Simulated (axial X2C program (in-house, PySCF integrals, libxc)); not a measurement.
## Run report: ScSi, relativistic diatomic calculation

- system: ScSi, single determinant with Ω = 3/2.
- method: HF, two-component X2C with atomic mean-field Coulomb and Gaunt terms, Sc dyall-cv3z, Si dyall-v3z (cores contracted) (axial X2C program (in-house, PySCF integrals, libxc))

### Input
```
{"zs": [21, 14], "q": 0, "bas": ["dyall-cv3z", "dyall-v3z"], "levels": ["PBE0", "HF", "PBE"], "cc": true, "r0": 2.64, "thr": -2.0, "nmax": 90, "npts": 10, "nst": 2, "ntry": 6}
```

The line is the task of a batch: nuclear charges, charge, bases, the levels to run, a first guess of the distance and further settings. This report covers HF with spin-orbit coupling. The log is that of the reference distance 2.507 Å.

The run was one of a batch that the task file lists, launched with:
```bash
python <driver script> task.json out
```

### Output
```
two-component X2C + atomic mean field  HF
basis functions 177  fitting functions 985  grid points 5082
iter        total energy     max residual
   1      -1052.550965789     1.82e-01
   2      -1052.576399664     1.52e-02
   3      -1052.584043179     4.76e-02
   4      -1052.590275459     3.00e-02
   5      -1052.595650624     1.05e-02
   6      -1052.599481463     1.81e-02
   7      -1052.601698787     1.31e-02
   8      -1052.602302816     2.57e-03
   9      -1052.602480577     3.27e-03
  10      -1052.602575347     1.71e-03
  11      -1052.602594679     3.40e-04
  12      -1052.602602009     3.96e-04
  13      -1052.602604434     3.05e-04
  14      -1052.602605455     1.32e-04
  15      -1052.602606055     1.33e-04
  16      -1052.602606971     2.26e-04
  17      -1052.602608723     3.31e-04
  18      -1052.602612406     3.95e-04
  19      -1052.602619578     3.68e-04
  20      -1052.602631555     4.50e-04
  21      -1052.602646632     5.53e-04
  22      -1052.602661312     4.88e-04
  23      -1052.602670680     2.89e-04
  24      -1052.602674674     1.56e-04
  25      -1052.602677052     9.63e-05
  26      -1052.602677691     8.50e-05
  27      -1052.602677983     7.35e-05
  28      -1052.602678216     6.07e-05
  29      -1052.602678470     4.81e-05
  30      -1052.602678651     4.41e-05
  31      -1052.602678740     2.07e-05
  32      -1052.602678770     1.34e-05
  33      -1052.602678780     6.58e-06
  34      -1052.602678782     3.62e-06
  35      -1052.602678783     2.14e-06
converged
one-electron -1569.56828771  Coulomb 513.87340200  exact exchange -58.76537460  xc functional 0.00000000  nuclear repulsion 62.05747906  atomic mean-field constant -0.19989754
correlated 15  virtual 273  natural virtual 90  E(MP2) -0.389470528  MP2 remainder -0.029397964
iter   CCSD correlation   residual
   1     -0.386208593   1.38e-01
   2     -0.396968332   6.52e-02
   3     -0.399375568   3.87e-02
   4     -0.400592917   2.55e-02
   5     -0.401245651   1.25e-02
   6     -0.401526817   6.56e-03
   7     -0.401602558   3.50e-03
   8     -0.401619669   1.96e-03
   9     -0.401612242   1.10e-03
  10     -0.401619325   5.83e-04
  11     -0.401619456   2.46e-04
  12     -0.401621786   9.69e-05
  13     -0.401621678   4.44e-05
  14     -0.401622065   2.39e-05
  15     -0.401622112   1.36e-05
  16     -0.401622263   8.28e-06
  17     -0.401622358   4.69e-06
  18     -0.401622421   2.86e-06
  19     -0.401622450   1.81e-06
  20     -0.401622455   1.12e-06
(T) -0.016059897886792712  T1 0.0627  D1 0.1839  max T2 0.052
```

### The points of the curve

| R (Å) | E (hartree) | dipole (D; origin at the first atom, positive when the second is positive) | highest filled (eV) | lowest empty (eV) |
| --- | --- | --- | --- | --- |
| 2.357 | −1052.591550 | −0.68 | −6.04 | 0.29 |
| 2.432 | −1052.598235 | −1.00 | −6.11 | 0.29 |
| 2.507 | −1052.602679 | −1.42 | −6.20 | 0.27 |
| 2.595 | −1052.606055 | −2.39 | −6.40 | 0.16 |
| 2.683 | −1052.607976 | −3.01 | −6.56 | 0.04 |

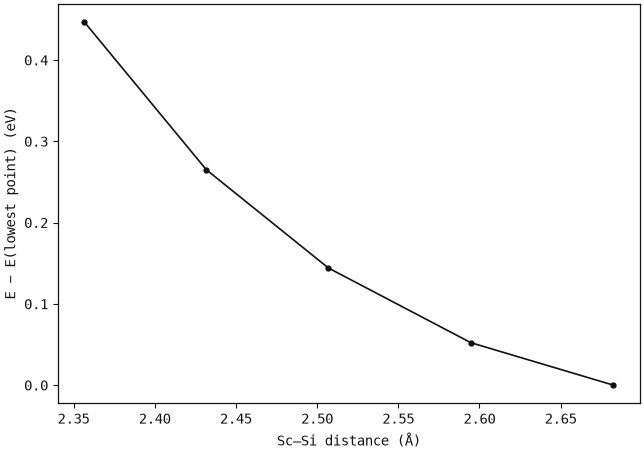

**Figure 1.** Energy at 5 bond lengths, for one set of occupations held fixed; the line joins the points. The lowest point is at 2.68 Å, the end of the range, so no minimum is bracketed. The lowest point lies 1.20 eV below Sc + Si.

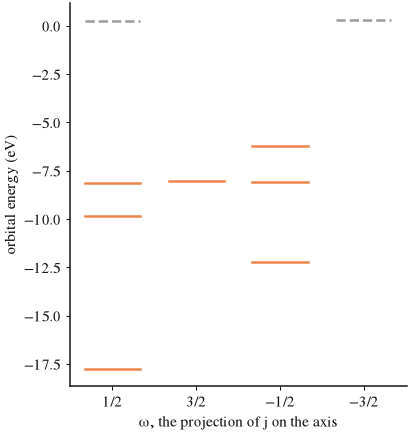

**Figure 2.** Orbital energies near the frontier at 2.51 Å, filled (solid) and empty (dashed). The highest filled spinor (−1/2; 60 % Sc s, 30 % Sc p) lies at −6.20 eV, the lowest empty one (1/2; 86 % Sc p, 13 % Si p) at 0.27 eV.

### Results in brief

- outcome: converged
- hardware: 1 thread of AMD EPYC (Zen 3), 24 GiB of memory available, shared host
- wall time: 5.5 s
- peak memory: 0.96 GiB

### Notes

Hartree–Fock lacks correlation, so it usually binds too weakly. To bear in mind: 5 of the 10 points asked for were kept.
